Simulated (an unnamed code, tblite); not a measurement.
# A small benchmark: dipole moment

10 molecules with oxygen; the dipole moment in D, computed less measured. Shapes, held fixed at every level: PBE0-D4/def2-TZVP. No vibrational averaging. Dipoles are compared by magnitude; molecules under 1 D, whose direction can flip, are left out. Programs: unnamed code, tblite 0.8.0. Measured values: NIST CCCBDB.

Levels: A = GFN1-xTB; B = PBE-D4/def2-TZVPP; C = r2SCAN-D4/def2-TZVPP; D = wB97M-V/def2-TZVPP.

```tsv
molecule	measured	A	B	C	D
NOF (nitrosyl fluoride)	1.81	-0.49	-0.55	-0.48	-0.36
SO2 (sulfur dioxide)	1.63	+0.75	-0.09	-0.05	+0.17
CHFO (SMILES O=CF)	2.02	+0.77	-0.07	+0.02	+0.09
SCl2O2 (sulfuryl chloride)	1.81	+1.19	-0.18	-0.13	+0.14
SO2F2 (SMILES O=S(=O)(F)F)	1.12	+0.18	-0.01	+0.02	+0.04
C2H3ClO (acetyl chloride)	2.72	+0.76	-0.05	+0.08	+0.06
C2H4O (acetaldehyde)	2.69	+1.16	-0.04	+0.08	+0.11
C3H4O2 (2-oxetanone)	4.18	+1.17	-0.19	-0.03	+0.07
C3H6O (propylene oxide)	2.01	+0.87	-0.25	-0.16	-0.08
C3H6O (acetone)	2.88	+1.22	-0.02	+0.09	+0.11
```

Q: Sum up the errors.

A: 
| level | kind | mean error | mean absolute error | worst case |
| --- | --- | --- | --- | --- |
| GFN1-xTB | semi-empirical | +0.758 | 0.856 | C3H6O (acetone) |
| PBE-D4/def2-TZVPP | GGA | -0.145 | 0.145 | NOF |
| r2SCAN-D4/def2-TZVPP | meta-GGA | -0.056 | 0.114 | NOF |
| wB97M-V/def2-TZVPP | range-separated hybrid | +0.035 | 0.123 | NOF |

On this set r2SCAN-D4/def2-TZVPP has the smallest mean absolute error and GFN1-xTB the largest. GFN1-xTB is too high in 9 of 10; PBE-D4/def2-TZVPP is too low in 10 of 10; wB97M-V/def2-TZVPP is too high in 8 of 10. All levels miss NOF on one side: the cause may be the shape, the tabulated value or an error that the levels share. The tabulated value of NOF is in doubt (older tables, estimates, or at odds with other calculations) and kept here. Over the 9 molecules whose values aren't doubted the mean absolute errors are A 0.897; B 0.100; C 0.073; D 0.097. The smallest two are near a tie. The set is small.

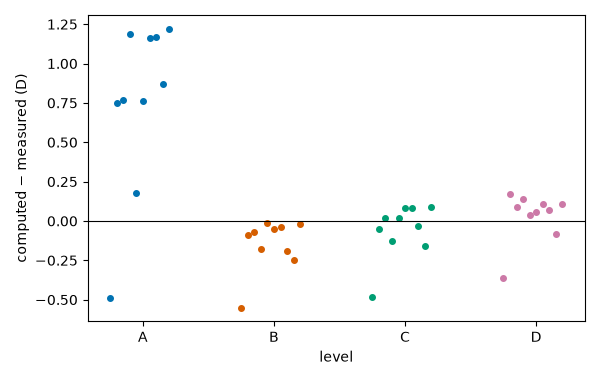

Errors of each level, one point a molecule.

Wall times: PBE-D4/def2-TZVPP single point in the unnamed code (10 runs, 3 to 10 atoms), 0.5 to 4.4 s each on 2 to 4 threads; r2SCAN-D4/def2-TZVPP single point in the unnamed code (10 runs, 3 to 10 atoms), 1.1 to 8.5 s each on 2 to 4 threads; wB97M-V/def2-TZVPP single point in the unnamed code (10 runs, 3 to 10 atoms), 1.6 to 19 s each on 2 to 4 threads; PBE0-D4/def2-TZVP vibrational analysis in the unnamed code (10 runs, 3 to 10 atoms), 4.9 s to 3.2 min each on 2 to 4 threads. They ran on various AMD EPYC, Arm Neoverse and Intel Xeon processors (where recorded). This isn't a like-for-like benchmark. Some hosts were shared, and the unnamed code was a development build.
